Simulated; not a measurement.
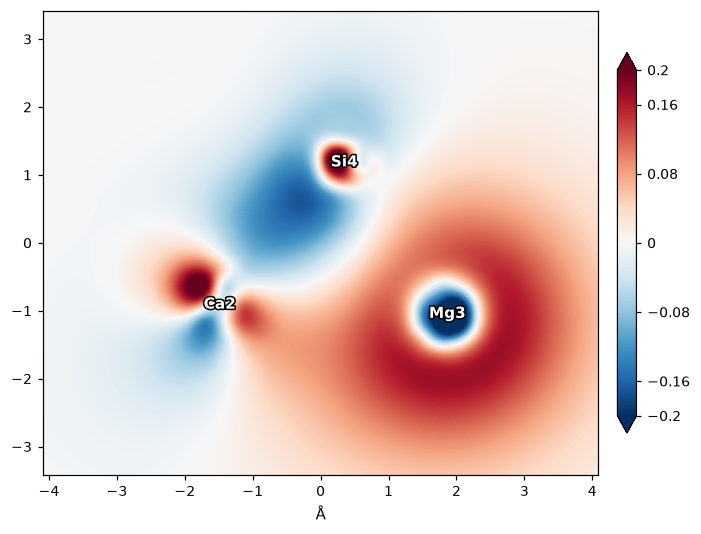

CH2CaMgSi. The HOMO−1 on the plane of atoms Ca2, Si4 and Mg3 (values in Å⁻³ᐟ²; the overall sign is arbitrary).

Geometry: r2SCAN-D4/def2-SVP.

Level of theory: isolated molecule in a Gaussian basis; Kohn-Sham density functional theory, functional PBE0.

```xyz
6

C    -0.8509   -0.3903   -1.0359
Ca    1.2665    0.9161   -1.1844
Mg    1.1559   -0.3777    1.9113
Si   -0.9282    0.5905    0.4978
H    -1.1428   -1.4531   -1.0764
H    -0.9284    0.0607   -2.0485
```

Where does this orbital lie, and at what energy?

Answer. It lies mainly on Mg3 (about 45 %), Si4 (about 25 %), C1 (about 15 %) and Ca2 (about 10 %). Its energy is −4.72 eV.

Run time: the run behind this (6 atoms in its input) took 8.4 s of wall time on one thread of Intel Xeon Platinum 8375C (Ice Lake). The host was shared with other jobs. The program was a development build.
